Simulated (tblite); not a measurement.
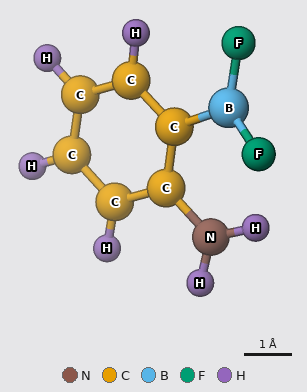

C6H6BF2N, before the relaxation. A ball-and-stick model, seen from a free direction.

The calculation used GFN2-xTB geometry optimisation, gas phase in tblite 0.8.0.

```xyz
16

N     1.1253   -1.9268   -0.2061
C     0.1896   -0.8224   -0.1533
C    -1.1251   -1.0510   -0.5389
C    -2.0531    0.0103   -0.5827
C    -1.6563    1.2859   -0.2020
C    -0.3485    1.5235    0.2031
C     0.5928    0.4777    0.2586
B     2.0413    0.8100    0.8265
F     2.8659   -0.2282    1.4103
F     2.4182    2.1817    1.0345
H     0.7678   -2.8959   -0.3809
H     2.1450   -1.7846   -0.2229
H    -1.4595   -2.0338   -0.8396
H    -3.0670   -0.1793   -0.8941
H    -2.3710    2.1106   -0.2381
H    -0.0729    2.5312    0.5143
```

> Where does the relaxation end?

The largest move after the best rigid fit is that of F9, 0.51 Å. Largest moves by element: F 0.51 Å, H 0.46 Å, N 0.07 Å, C 0.05 Å, B 0.05 Å. Among the contacts that change: B8–F9 1.449 → 1.333 Å, B8–F10 1.438 → 1.325 Å, N1–C2 1.448 → 1.360 Å, C7–B8 1.591 → 1.538 Å. Among the angles between lasting bonds that change: F9–B8–F10 118.4° → 112.5°, C7–B8–F9 120.8° → 125.1°, C7–B8–F10 119.3° → 122.4°. After 56 geometry steps the energy has fallen by 85.3 kJ/mol.

The structure at the end:

```xyz
16

N     1.0839   -1.8677   -0.2190
C     0.2060   -0.8299   -0.1626
C    -1.1150   -1.0337   -0.5850
C    -2.0234   -0.0015   -0.6007
C    -1.6421    1.2739   -0.1962
C    -0.3507    1.4886    0.2252
C     0.6063    0.4599    0.2640
B     2.0099    0.7991    0.7926
F     3.0044   -0.0758    0.9457
F     2.3476    2.0219    1.1747
H     0.7234   -2.7945   -0.3609
H     1.9872   -1.7811    0.2092
H    -1.4082   -2.0240   -0.9042
H    -3.0369   -0.1837   -0.9275
H    -2.3543    2.0839   -0.2122
H    -0.0455    2.4735    0.5456
```

After the run, drawn alike:

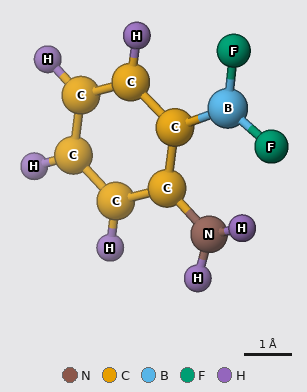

Time and hardware: the GFN2-xTB geometry optimisation behind this (16 atoms in its input) took 0.29 s of wall time on one thread of Arm Neoverse V2, with a peak memory of 0.18 GiB. The host was shared with other jobs.
